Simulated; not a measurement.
# SiNH₂ (doublet): trial inputs and their diagnosis

3 inputs are run for SiNH₂ (doublet) as typed; the log has to tell whether the result can be used and what must change.

Program: an electronic-structure code, Gaussian basis. Level of theory: the settings change from run to run. These are calculated values, not measurements.

20 further runs of the same task are left out: 2 for a known fault of the program, 6 that didn't finish, 12 set aside as unsound or not needed. Runs told in other sessions of the task aren't counted.

## Step 1: The geometry

The geometry is a PBE0/def2-TZVP stationary point (not a proven minimum) of the parent state, kept for this charge and spin.

4 atoms, charge 0, spin multiplicity 2.

Atoms are counted from 1 here; the program's logs count them from 0.

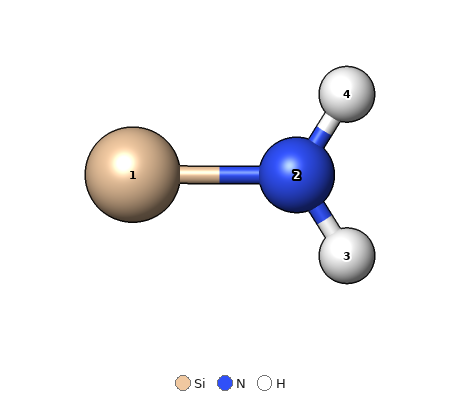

The geometry (silicon light orange, nitrogen blue, hydrogen white); atoms are numbered from 1 in the order of the file.

## Step 2: Input 1

Input file in.yaml:

```yaml
crystal:
  periodic: [false, false, false]
  atoms:
    - {symbol: Si, position_ang: [0.000000, 0.000000, 0.651167]}
    - {symbol: N, position_ang: [0.000000, 0.000000, -1.074836]}
    - {symbol: H, position_ang: [0.000000, -0.852806, -1.603987]}
    - {symbol: H, position_ang: [0.000000, 0.852806, -1.603987]}
basis:
  gaussian: {orbitals: "6-31G*"}
correlation: {method: fic_mrcisd_q, electrons: valence, active_space: {window: {electrons: 3, orbitals: 3}}}
accuracy: high
scf: {lower_state_search: full}
magnetization: {spin_polarized: true, initial_magnetization: 1}
```

On the command line:

```
dft run in.yaml --threads 1 --pin off --events-out ev --progress --plain --max-ram 2393MiB
```

What it wrote:

```text
Error: invalid value for `correlation.active_space`: it starts from restricted Hartree–Fock orbitals; set hamiltonian.xc: hf without magnetization.spin_polarized
```

Run time: 0.03 s. Hardware: 1 thread of Arm Neoverse V2, shared host.

What is wrong: The run was refused. An active space is asked on unrestricted orbitals. Fix: drop spin_polarized: true.

## Step 3: Input 2

Input file in.yaml:

```yaml
crystal:
  periodic: [false, false, false]
  atoms:
    - {symbol: Si, position_ang: [0.000000, 0.000000, 0.651167]}
    - {symbol: N, position_ang: [0.000000, 0.000000, -1.074836]}
    - {symbol: H, position_ang: [0.000000, -0.852806, -1.603987]}
    - {symbol: H, position_ang: [0.000000, 0.852806, -1.603987]}
basis:
  gaussian: {orbitals: def2-mTZVP}
correlation: {method: fic_mrcisd_q, electrons: all, active_space: {window: {electrons: 3, orbitals: 3}}}
magnetization: {spin_polarized: true, initial_magnetization: 1}
```

Launched as before.

What it wrote:

```text
Error: invalid value for `correlation.active_space`: it starts from restricted Hartree–Fock orbitals; set hamiltonian.xc: hf without magnetization.spin_polarized
```

Wall time 0.03 s (1 thread of Arm Neoverse V2, shared host).

**Diagnosis.** The run was refused. An active space is asked on unrestricted orbitals. To mend it, drop spin_polarized: true.

## Step 4: Input 3

Input file in.yaml:

```yaml
crystal:
  periodic: [false, false, false]
  atoms:
    - {symbol: Si, position_ang: [0.000000, 0.000000, 0.651167]}
    - {symbol: N, position_ang: [0.000000, 0.000000, -1.074836]}
    - {symbol: H, position_ang: [0.000000, -0.852806, -1.603987]}
    - {symbol: H, position_ang: [0.000000, 0.852806, -1.603987]}
basis:
  gaussian: {orbitals: def2-SVP}
magnetization: {spin_polarized: false, initial_magnetization: 1}
correlation: {method: qcisd_t, electrons: valence}
scf: {lower_state_search: full}
```

The command is unchanged.

What it wrote:

```text
Error: YAML parse error: error: line 11 column 23: unknown variant `qcisd_t`, expected one of mp2, rpa, ccsd, ccsd_t, bccd, bccd_t, ccsdt, ccsdt_q, ccsdt_q_b, ccsdtq, fci, sc_nevpt2, fic_nevpt4_sd, fic_mrcisd_q, fic_mrcisd_q_relaxed
  --> <input>:11:23
   |
 9 |   gaussian: {orbitals: def2-SVP}
10 | magnetization: {spin_polarized: false, initial_magnetization: 1}
11 | correlation: {method: qcisd_t, electrons: valence}
   |                       ^ unknown variant `qcisd_t`, expected one of mp2, rpa, ccsd, ccsd_t, bccd, bccd_t, ccsdt, ccsdt_q, ccsdt_q_b, ccsdtq, fci, sc_nevpt2, fic_nevpt4_sd, fic_mrcisd_q, fic_mrcisd_q_relaxed
12 | scf: {lower_state_search: full}
   |
```

It took 0.03 s on 1 thread of Arm Neoverse V2, shared host.

Diagnosis: The run was refused. The method's name isn't one that the program knows. To mend it, name one from the list in the message.

## Step 5: Summary

```tsv
input	level	ended	cause	time
1	MRCISD+Q(3,3)/6-31G*	refused	an active space is asked on unrestricted orbitals	0.03 s
2	MRCISD+Q(3,3)/def2-mTZVP	refused	an active space is asked on unrestricted orbitals	0.03 s
3	'qcisd_t'/def2-SVP	refused	the method's name isn't one that the program knows	0.03 s
```

3 refused.
